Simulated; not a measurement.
## Single-point calculation, with input and output: Al$_{7}$InAs$_{8}$

The run: single-point calculation of Al$_{7}$InAs$_{8}$ (16 atoms in the cell). Method and program: DFT PBEsol, scalar-relativistic, plane waves, PAW, no spin polarisation.

The structure was built on a prototype by a generator; it need not be a known phase. Figures and captions count atoms from 1; the log counts them from 0 in places.

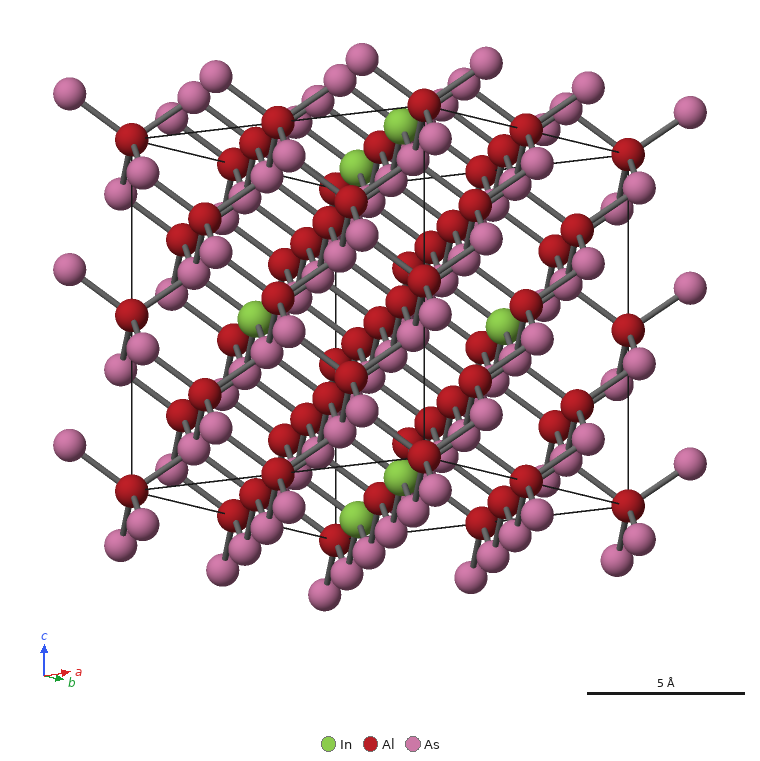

**Figure 1.** The structure as given in the input (ball-and-stick view of the cell 4 times as large as that of the calculation, set on its symmetry axes, seen at an oblique angle; bonded neighbours outside the cell are drawn too).

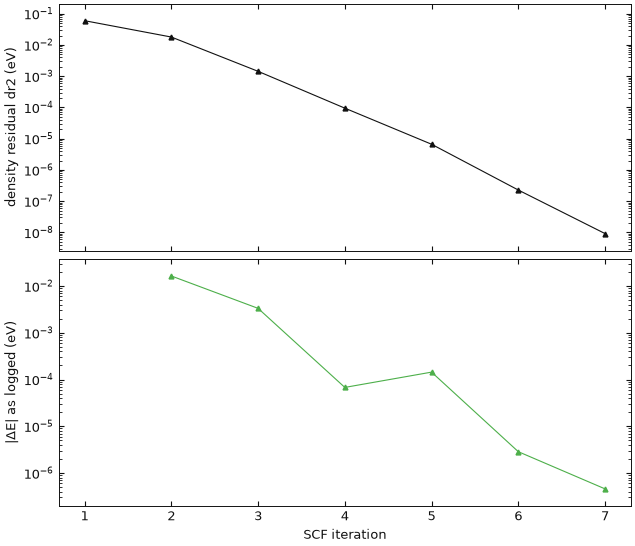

**Figure 2.** Convergence of the self-consistent field: density residual dr2 and size of the energy change against the SCF iteration. The residual falls at every step.

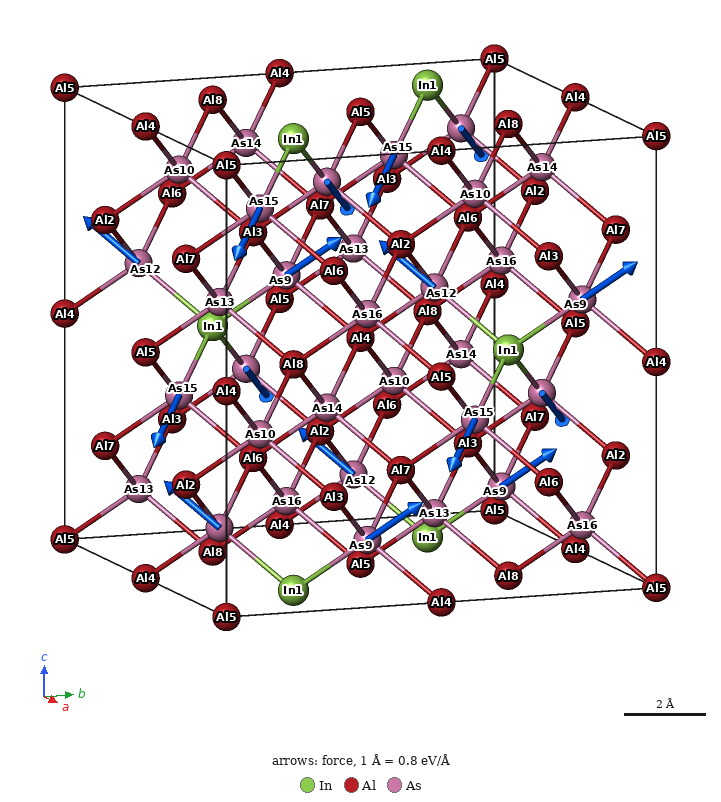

**Figure 3.** Forces on the atoms as blue arrows (ball-and-stick view of the cell 4 times as large as that of the calculation, set on its symmetry axes, seen slightly off an axis; atoms are numbered from 1 in the order of the input); the smallest are left out. The largest act on As9, As11, As12, As15 (1.49 eV/Å). The geometry is not a stationary point of this energy.

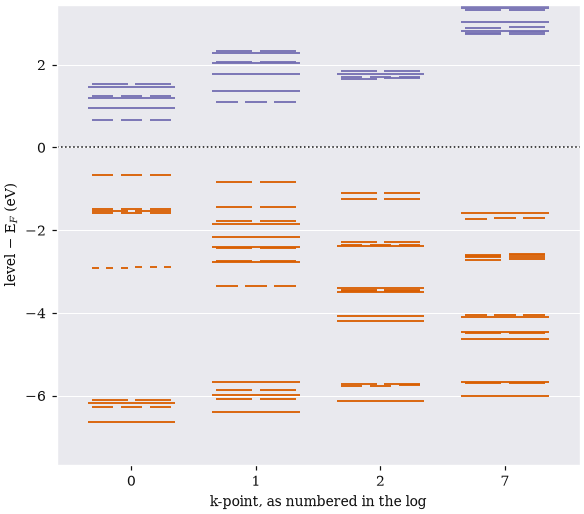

**Figure 4.** Kohn–Sham levels near the Fermi level (dotted) at the few k-points that the log prints; levels within 0.02 eV of each other stand side by side. Among these points the highest filled and lowest empty levels are 1.33 eV apart, which is the gap on the mesh.

The input that produced these results follows, with the program's output.

Input
```yaml
crystal:
  lattice:
    - [5.7077, -5.7077, 0.0]
    - [5.7077, 0.0, 5.7077]
    - [0.0, -5.7077, 5.7077]
  atoms:
    - { symbol: In, position: [0.5, 0.0, 0.0] }
    - { symbol: Al, position: [0.5, 0.0, 0.5] }
    - { symbol: Al, position: [0.5, 0.5, 0.0] }
    - { symbol: Al, position: [0.5, 0.5, 0.5] }
    - { symbol: Al, position: [0.0, 0.0, 0.0] }
    - { symbol: Al, position: [0.0, 0.0, 0.5] }
    - { symbol: Al, position: [0.0, 0.5, 0.0] }
    - { symbol: Al, position: [0.0, 0.5, 0.5] }
    - { symbol: As, position: [0.375, 0.375, 0.875] }
    - { symbol: As, position: [0.375, 0.375, 0.375] }
    - { symbol: As, position: [0.375, 0.875, 0.875] }
    - { symbol: As, position: [0.375, 0.875, 0.375] }
    - { symbol: As, position: [0.875, 0.375, 0.875] }
    - { symbol: As, position: [0.875, 0.375, 0.375] }
    - { symbol: As, position: [0.875, 0.875, 0.875] }
    - { symbol: As, position: [0.875, 0.875, 0.375] }
basis:
  ecutwfc: 420
kpoints:
  mp_grid: { grid: [4, 4, 4] }
hamiltonian:
  xc: pbesol
scf:
  occupations: { method: gaussian, width: 0.1 }
output:
  forces: true
  stress: true
  eigenvalues: true
```

Command:
```bash
dft run input.yaml --threads 4 --pin off --max-ram 10240MiB --backend cpu --events-out ev --progress --plain --runs-dir out
```

Log
```
Engine: dft, aarch64-unknown-linux-gnu
Pseudopotentials: kind: paw
Pseudopotential: In, paw, valence charge 13, recommended cutoff 420 eV (normal), In.paw
Pseudopotential: Al, paw, valence charge 3, recommended cutoff 420 eV (normal), Al.paw
Pseudopotential: As, paw, valence charge 15, recommended cutoff 420 eV (normal), As.paw
Functional definition: PBEsol
  exchange = pbesol_x
  correlation = pbesol_c
Crystal: 16 atoms, lattice volume = 371.889 Å³
Basis set: ecut = 420 eV, 7343 PW (Γ), exchange–correlation on 108×108×108 points (8 copies of the dense FFT grid, shifted against one another)
Bands: 93, of which v1, the nominal top of the filled ones, is band 77 counted from 1 (76 counted from 0)
Symmetry: 24 space group operations
Space group: F-43m (ITA 216), of the structure as read, at distance tolerance 7.2e-5 Å
k-points: 8 of 64 (time reversal used)
Non-local potential: In, projectors of the file, l = 0: 2, l = 1: 2, l = 2: 2, l = 3: 2
Non-local potential: Al, projectors of the file, l = 0: 2, l = 1: 2, l = 2: 1
Non-local potential: As, projectors of the file, l = 0: 2, l = 1: 2, l = 2: 3, l = 3: 1
PAW form: soft (Blöchl's): semilocal exchange-correlation on the pseudo side does not see the compensation charge
PAW frozen core: In, regenerated for the run's functional, and the local potential with it (the file was generated under x = pbe(κ = 0.804, μ = 0.2195149727645171), c = pbe(β = 0.06672455060314922))
PAW frozen core: Al, regenerated for the run's functional, and the local potential with it (the file was generated under x = pbe(κ = 0.804, μ = 0.2195149727645171), c = pbe(β = 0.06672455060314922))
PAW frozen core: As, regenerated for the run's functional, and the local potential with it (the file was generated under x = pbe(κ = 0.804, μ = 0.2195149727645171), c = pbe(β = 0.06672455060314922))
PAW one-centre angular grid: In, 590 points (default); XC on 64 Gauss nodes
PAW one-centre angular grid: Al, 110 points (default); XC on 64 Gauss nodes
PAW one-centre angular grid: As, 590 points (default); XC on 64 Gauss nodes
Initial density: superposition of atomic densities (neutral atoms: chi_scale 0, normalization atom), corrected by the library's trained network
Initial wavefunctions: pseudopotential atomic-orbital guess
Functional: x = pbesol(κ = 0.804, μ = 0.12345679012345678), c = pbesol(β = 0.046)
SCF iter   1: F=—  HF=-47707.511698 eV  |F-HF|=—  |Δ(HF+E_count)|=         —  Δρ=3.01e-3  dr2=5.97e-2  ethr=1.77e-3  ⟨swp⟩=6.6  Hψ=2969  notcnv=0
preconditioner: auto → Resta (q_TF=auto, 2.355 Å⁻¹)  ε∞=4.0  [insulator: Δε(μ)=1.296 eV  Ē_g=9.586 eV  σ=0.100 eV  W_gap=1.00  n_scr=64 (ndim 8)  ℏωp=16.6 eV  f_vac=0.012  D(μ)=0.00/eV (n_scr^D=0)  ε∞_Penn≈4.0]
SCF iter   2: F=—  HF=-47707.495296 eV  |F-HF|=—  |Δ(HF+E_count)|=   1.64e-2  Δρ=1.64e-3  dr2=1.79e-2  ethr=3.88e-5  ⟨swp⟩=2.2  Hψ=1156  notcnv=0
SCF iter   3: F=—  HF=-47707.491965 eV  |F-HF|=—  |Δ(HF+E_count)|=   3.33e-3  Δρ=4.29e-4  dr2=1.43e-3  ethr=1.16e-5  ⟨swp⟩=2.0  Hψ=876  notcnv=0
automatic band count: iteration 3 solves 90 bands in place of 93: the levels show a gap, and the empty bands left out lie too high to hold charge; the band table lists the bands solved (type scf.n_extra_bands for more)
SCF iter   4: F=—  HF=-47707.492033 eV  |F-HF|=—  |Δ(HF+E_count)|=   6.78e-5  Δρ=1.44e-4  dr2=9.48e-5  ethr=9.26e-7  ⟨swp⟩=2.0  Hψ=1127  notcnv=0
SCF iter   5: F=—  HF=-47707.491888 eV  |F-HF|=—  |Δ(HF+E_count)|=   1.44e-4  Δρ=4.00e-5  dr2=6.63e-6  ethr=6.16e-8  ⟨swp⟩=2.0  Hψ=1302  notcnv=0
SCF iter   6: F=—  HF=-47707.491891 eV  |F-HF|=—  |Δ(HF+E_count)|=   2.86e-6  Δρ=8.82e-6  dr2=2.27e-7  ethr=4.30e-9  ⟨swp⟩=2.0  Hψ=1288  notcnv=0
SCF iter   7: F=-47707.491892 eV  HF=-47707.491892 eV  |F-HF|=3.44e-9  |Δ(HF+E_count)|=   4.58e-7  Δρ=1.49e-6  dr2=9.16e-9  ethr=6.49e-11  ⟨swp⟩=9.9  Hψ=2859  notcnv=0
SCF 1 converged in 7 iterations: F = -47707.491892 eV  dr2 = 9.16e-9
  greatest PAW one-centre occupation: 0.999 electrons in one spin orbital (limit 2), on the As atom at site 14 (counted from 0), in its partial waves of l = 2
SCF converged after 7 iterations
Free energy (F): -47707.491892 eV
Harris-Foulkes:  -47707.491892 eV  (|F-HF|=3.44e-9)
Internal energy: -47707.491892 eV  (E = F + TS)
E sigma→0 (E₀):  -47707.491892 eV
Fermi energy:    7.208585 eV
--- Per-component energies (eV) ---
  E_band       = -2198.046534
  E_kinetic    = 1235.289267
  E_local      = -18532.553307  (includes V_loc(G=0)·N_el)
  E_nonlocal   = -4903.466913
  E_hartree    = 9713.834421
  E_xc         = -1118.676677
  E_vxc        = -938.442470  (∫ρ·V_xc dr)
  E_paw        = -21615.411426  (= ΣΔE_a)
  E_vpaw       = 1513.463308  (= ΣTr[D̂ρ^β])
  E_aug_tail   = 0.000074  (compensation charges beyond the density's cutoff)
  E_ewald      = -12494.608635
  E_core_change = 8.101305  (= ΣΔE_core)
  E_smearing   = -0.000000  (= −TS)
  E_closure    = -0.000000  (closes the sum)
  Σ components = -47707.491892   (vs F -47707.491892, Δ=0.00e0)
--- Forces (eV/Å), atoms counted from 1 ---
  atom   1  In     0.00000000    -0.00000000     0.00000000
  atom   2  Al    -0.07091954    -0.00000000     0.00000000
  atom   3  Al     0.00000000     0.07091954    -0.00000000
  atom   4  Al     0.00000000    -0.00000000     0.07091954
  atom   5  Al     0.00000000    -0.00000000    -0.07091954
  atom   6  Al     0.00000000    -0.07091954     0.00000000
  atom   7  Al     0.07091954    -0.00000000     0.00000000
  atom   8  Al     0.00000000    -0.00000000    -0.00000000
  atom   9  As     0.86301350     0.86301350     0.86301350
  atom  10  As     0.00194135    -0.00194135    -0.00194135
  atom  11  As    -0.86301350     0.86301350    -0.86301350
  atom  12  As    -0.86301350    -0.86301350     0.86301350
  atom  13  As    -0.00194135    -0.00194135     0.00194135
  atom  14  As    -0.00194135     0.00194135    -0.00194135
  atom  15  As     0.86301350    -0.86301350    -0.86301350
  atom  16  As     0.00194135     0.00194135     0.00194135
  max |Σ_I F_I| component: 4.76e-16 eV/Å
--- Stress (GPa, compression-positive) ---
        0.989626       0.000000      -0.000000
        0.000000       0.989626       0.000000
       -0.000000       0.000000       0.989626
  P = ⅓ Tr σ = 0.9896 GPa (9.896 kbar)
--- Band table (eV; the first three rows and the last of 8) ---
  k-point 0: bands = ["-28.0102", "-28.0092", "-28.0092", "-28.0092", "-27.9946", "-27.9946", "-27.9941", "-27.9941", "-27.9941", "-27.9929", "-27.9929", "-27.9929", "-27.9754", "-27.9754", "-27.9754", "-27.9752", "-27.9752", "-27.9751", "-27.9751", "-27.9751", "-27.9659", "-27.9658", "-27.9658", "-27.9656", "-27.9656", "-27.9656", "-27.9646", "-27.9646", "-27.9646", "-27.9646", "-27.9646", "-27.9646", "-27.9559", "-27.9559", "-27.9559", "-27.9557", "-27.9557", "-27.9553", "-27.9553", "-27.9553", "-7.7424", "-7.7424", "-7.7424", "-7.5147", "-7.5147", "-5.4065", "-4.0661", "-3.8941", "-3.8941", "-3.8941", "-3.3738", "-3.3738", "-3.3738", "0.5709", "0.9355", "0.9355", "0.9355", "1.0291", "1.1160", "1.1160", "4.2961", "4.2961", "4.2961", "4.3139", "4.3139", "4.3139", "5.6131", "5.6131", "5.6131", "5.6704", "5.6704", "5.7252", "5.7252", "5.7252", "6.5442", "6.5442", "6.5442", "7.8730", "7.8730", "7.8730", "8.1558", "8.3978", "8.4590", "8.4590", "8.4590", "8.6604", "8.7465", "8.7465", "10.7145", "10.7145"]
  k-point 1: bands = ["-28.0101", "-28.0093", "-28.0092", "-28.0092", "-27.9945", "-27.9945", "-27.9941", "-27.9940", "-27.9940", "-27.9931", "-27.9931", "-27.9929", "-27.9754", "-27.9753", "-27.9753", "-27.9752", "-27.9752", "-27.9751", "-27.9751", "-27.9751", "-27.9658", "-27.9657", "-27.9657", "-27.9655", "-27.9655", "-27.9655", "-27.9648", "-27.9648", "-27.9647", "-27.9646", "-27.9646", "-27.9646", "-27.9559", "-27.9559", "-27.9559", "-27.9557", "-27.9557", "-27.9554", "-27.9554", "-27.9553", "-7.7437", "-7.7421", "-7.7421", "-7.5147", "-7.5147", "-5.2522", "-4.2583", "-3.9335", "-3.8405", "-3.8405", "-3.4926", "-3.4714", "-3.4714", "0.8105", "1.1216", "1.1216", "1.2295", "1.3354", "1.3354", "1.5481", "3.8544", "3.8563", "3.8563", "4.4416", "4.4634", "4.4634", "4.7726", "4.7726", "4.7952", "5.0538", "5.3502", "5.4205", "5.4205", "5.7672", "5.7672", "6.3768", "6.3768", "8.2974", "8.3161", "8.3161", "8.5651", "8.9948", "9.2447", "9.2778", "9.2778", "9.4988", "9.5310", "9.5310", "10.8462", "10.8462"]
  k-point 2: bands = ["-28.0099", "-28.0094", "-28.0092", "-28.0092", "-27.9944", "-27.9944", "-27.9941", "-27.9938", "-27.9938", "-27.9934", "-27.9934", "-27.9929", "-27.9754", "-27.9753", "-27.9753", "-27.9752", "-27.9752", "-27.9751", "-27.9751", "-27.9751", "-27.9657", "-27.9657", "-27.9657", "-27.9654", "-27.9652", "-27.9652", "-27.9650", "-27.9650", "-27.9649", "-27.9647", "-27.9646", "-27.9646", "-27.9559", "-27.9558", "-27.9558", "-27.9556", "-27.9556", "-27.9555", "-27.9555", "-27.9553", "-7.7449", "-7.7418", "-7.7418", "-7.5146", "-7.5146", "-4.8958", "-4.7302", "-3.8153", "-3.7255", "-3.7255", "-3.6716", "-3.6286", "-3.6286", "1.0738", "1.4547", "1.4547", "1.4683", "1.4812", "1.4812", "3.0134", "3.1430", "3.7130", "3.7497", "3.7497", "3.7728", "3.7728", "3.8104", "4.8220", "4.8513", "4.8513", "4.8632", "4.9250", "4.9250", "5.9706", "5.9706", "6.1019", "6.1019", "8.8738", "8.8900", "8.9181", "8.9181", "8.9189", "8.9916", "9.0618", "9.0618", "11.2887", "11.2887", "11.4340", "11.4340", "11.4558"]
  k-point 7: bands = ["-28.0097", "-28.0096", "-28.0092", "-28.0092", "-27.9943", "-27.9943", "-27.9940", "-27.9940", "-27.9935", "-27.9935", "-27.9932", "-27.9932", "-27.9753", "-27.9753", "-27.9752", "-27.9752", "-27.9752", "-27.9751", "-27.9751", "-27.9751", "-27.9657", "-27.9656", "-27.9655", "-27.9655", "-27.9653", "-27.9652", "-27.9651", "-27.9651", "-27.9649", "-27.9648", "-27.9647", "-27.9646", "-27.9559", "-27.9559", "-27.9557", "-27.9557", "-27.9556", "-27.9556", "-27.9554", "-27.9554", "-7.7461", "-7.7413", "-7.7412", "-7.5147", "-7.5145", "-4.6325", "-4.4067", "-4.3997", "-4.3325", "-3.6259", "-3.5683", "-3.5044", "-3.4955", "1.1960", "1.5120", "1.5177", "1.5388", "2.5833", "2.7237", "2.7362", "2.7566", "3.1204", "3.1537", "3.1549", "3.1673", "4.4983", "4.5084", "4.5593", "4.5601", "4.5961", "4.6046", "4.6202", "4.6275", "5.4881", "5.4945", "5.4989", "5.6204", "9.9401", "9.9583", "9.9855", "9.9910", "10.0168", "10.0951", "10.1133", "10.2368", "10.5317", "10.5359", "10.5779", "10.6201", "11.5656"]
```

Results in brief

```tsv
quantity	value
outcome	converged
space group (tolerance 0.01 Å)	F-43m (216)
electrons treated	154
free energy	−47707.4919 eV
Fermi energy	7.209 eV
gap on the k-point mesh	1.33 eV
pressure	0.99 GPa
largest force (length of the vector)	1.495 eV/Å
hardware	4 threads of Arm Neoverse V2, 24 GiB of memory available, shared host
wall time	5.7 s (CPU time 20 s)
peak memory	0.99 GiB
```
